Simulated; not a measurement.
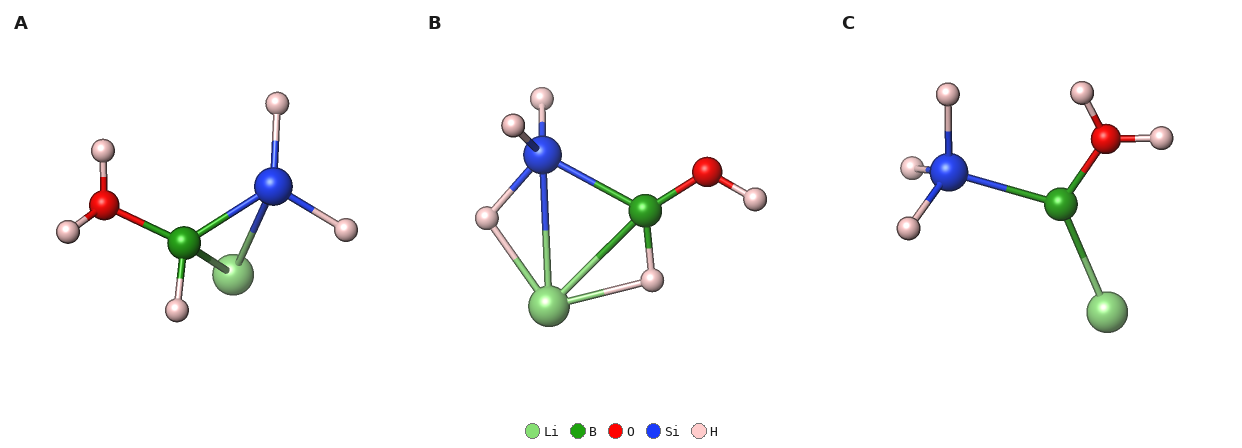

3 stationary structures of one formula. Charge +1, singlet. Geometries: PBE0-D4/def2-TZVP. Electronic energies: r2SCAN-D4/def2-TZVPP, without zero-point energy. No frequency run is at hand to confirm each as a minimum. Each is one conformer, not always the lowest.

> Which structure is the most stable?

B is lowest; A lies 195.4 kJ/mol above it, C lies 293.5 kJ/mol above it.

Time and hardware: 3 timed runs behind this (r2SCAN-D4/def2-TZVPP; inputs of 9 atoms) took 4 to 4.3 s of wall time each, on 2 threads of Arm Neoverse V1. The hosts were shared with other jobs. The program was a development build.
